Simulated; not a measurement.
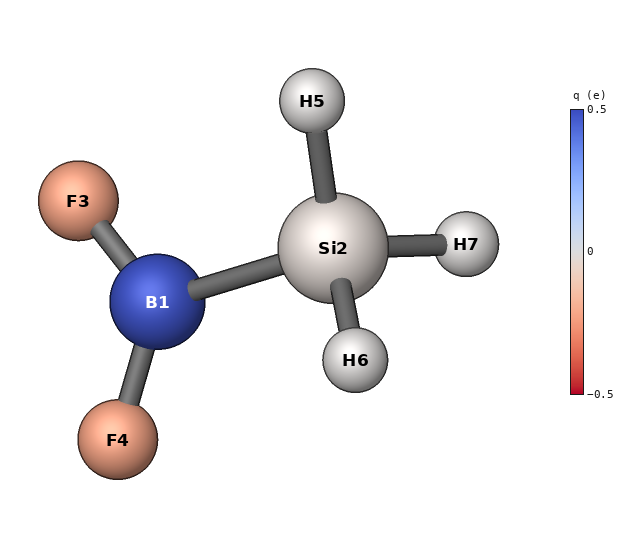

Atoms are coloured by their Mulliken charges. The computed structure is the end point of a PBE0-D4/def2-TZVP optimisation. Level of theory: RKS PBE0-D4/def2-TZVP.

**Which atom carries the highest charge (most positive or least negative)?**

B1 (0.48 e).

**And the lowest?**

F3, F4 (−0.22 e).

List the Mulliken charges.

```json
{"atom": "B1", "value (e)": "0.48"}
{"atom": "Si2", "value (e)": "−0.02"}
{"atom": "F3", "value (e)": "−0.22"}
{"atom": "F4", "value (e)": "−0.22"}
{"atom": "H5", "value (e)": "−0.01"}
{"atom": "H6", "value (e)": "−0.01"}
{"atom": "H7", "value (e)": "−0.01"}
```

Mulliken values depend strongly on the basis set and can even reverse the polarity of a bond.

Time and hardware: the PBE0-D4/def2-TZVP vibrational analysis behind this (7 atoms in its input) took 35 s on 4 threads of Arm Neoverse V2. The host was shared, and the program was a development build.
